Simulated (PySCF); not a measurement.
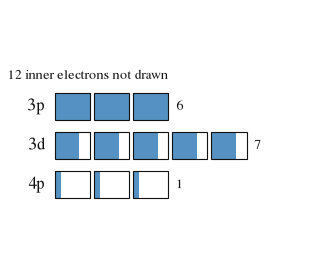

The outer shells of the nominal configuration: a box for each of the 2l + 1 orbitals, shaded by the share of the shell that is filled, with the electron count at the right.

# Co⁺: atomic calculation

System: Co⁺, configuration 1s2 2s2 2p6 3s2 3p6 3d7 4p1, multiplicity 5.
Method: unrestricted MN15, dyall-av2z, non-relativistic, point nucleus (PySCF).

What the run reported:

- outcome: not converged
- total energy: −1382.6049 hartree
- kinetic energy: 1381.8073 hartree
- ⟨S²⟩: 6.004
- ⟨L²⟩: 13.61
- SCF iterations: 170
- hardware: 1 CPU thread, shared host
- CPU time: 3.1 min (integrals apart)

What went wrong:

The run did not meet its convergence test in 170 iterations, so its last values are not results. This is not the ground configuration of the species. ⟨L²⟩ departs from that of the intended term, so the determinant mixes terms.

Input file:
```python
from pyscf import gto, scf, dft, mp, cc
import basis_set_exchange as bse
mol = gto.M(atom="Co 0 0 0", charge=1, spin=4, symmetry="D2h",
            basis=gto.basis.parse(bse.get_basis("dyall-av2z", elements=["Co"], fmt="nwchem")))
mf = dft.UKS(mol, xc="MN15")
mf.irrep_nelec = {'Ag': (5, 4), 'B1g': (1, 1), 'B2g': (1, 0), 'B3g': (1, 0), 'B1u': (2, 2), 'B2u': (3, 2), 'B3u': (2, 2)}
mf.kernel()
```

The script is an equivalent of what the driver set up; the driver started from orbitals of its own, so the log can be shorter than this script's would be, and it computed the properties (radii, ⟨L²⟩, response) afterwards. It held the occupations shell by shell, which the script's counts by irreducible representation don't always enforce.

Output (extracts):
```
damping factor = 0
level_shift factor = 0
DIIS = <class 'pyscf.scf.diis.CDIIS'>
diis_start_cycle = 1
diis_space = 10
diis_damp = 0
SCF conv_tol = 1e-09
SCF conv_tol_grad = None
number electrons alpha = 15  beta = 11
XC functionals = MN15
    H. S. Yu, X. He, S. L. Li, and D. G. Truhlar.,  Chem. Sci. 7, 5032-5051 (2016)
    H. S. Yu, X. He, S. L. Li, and D. G. Truhlar.,  Chem. Sci. 7, 5032-5051 (2016)
cycle= 1 E= -1382.60493994446  delta_E= -0.262  |g|= 3.28  |ddm|= 0.27
cycle= 2 E= -1382.6069704131  delta_E= -0.00203  |g|= 0.262  |ddm|= 0.0569
cycle= 3 E= -1382.60709932391  delta_E= -0.000129  |g|= 0.0528  |ddm|= 0.0227
cycle= 4 E= -1382.60755153557  delta_E= -0.000452  |g|= 0.0119  |ddm|= 0.0136
cycle= 5 E= -1382.60776536001  delta_E= -0.000214  |g|= 0.00789  |ddm|= 0.0107
cycle= 6 E= -1382.60786150559  delta_E= -9.61e-05  |g|= 0.00797  |ddm|= 0.00486
cycle= 7 E= -1382.6055578985  delta_E= 0.0023  |g|= 0.0165  |ddm|= 0.14
cycle= 8 E= -1382.60519110026  delta_E= 0.000367  |g|= 0.0221  |ddm|= 0.0292
cycle= 9 E= -1382.60562720495  delta_E= -0.000436  |g|= 0.0173  |ddm|= 0.0351
cycle= 10 E= -1382.60547100739  delta_E= 0.000156  |g|= 0.0247  |ddm|= 0.0103
[... 84 cycles left out ...]
cycle= 45 E= -1382.60474562455  delta_E= -0.000117  |g|= 0.00419  |ddm|= 0.0118
cycle= 46 E= -1382.60478801308  delta_E= -4.24e-05  |g|= 0.00393  |ddm|= 0.00426
cycle= 47 E= -1382.60482645279  delta_E= -3.84e-05  |g|= 0.00407  |ddm|= 0.00384
cycle= 48 E= -1382.60467039564  delta_E= 0.000156  |g|= 0.00955  |ddm|= 0.015
cycle= 49 E= -1382.6044669443  delta_E= 0.000203  |g|= 0.0125  |ddm|= 0.0198
cycle= 50 E= -1382.60417295171  delta_E= 0.000294  |g|= 0.017  |ddm|= 0.0279
cycle= 51 E= -1382.60413860279  delta_E= 3.43e-05  |g|= 0.0105  |ddm|= 0.00562
cycle= 52 E= -1382.60452579162  delta_E= -0.000387  |g|= 0.0171  |ddm|= 0.0413
cycle= 53 E= -1382.60486180805  delta_E= -0.000336  |g|= 0.0181  |ddm|= 0.0347
cycle= 54 E= -1382.60525619359  delt
```
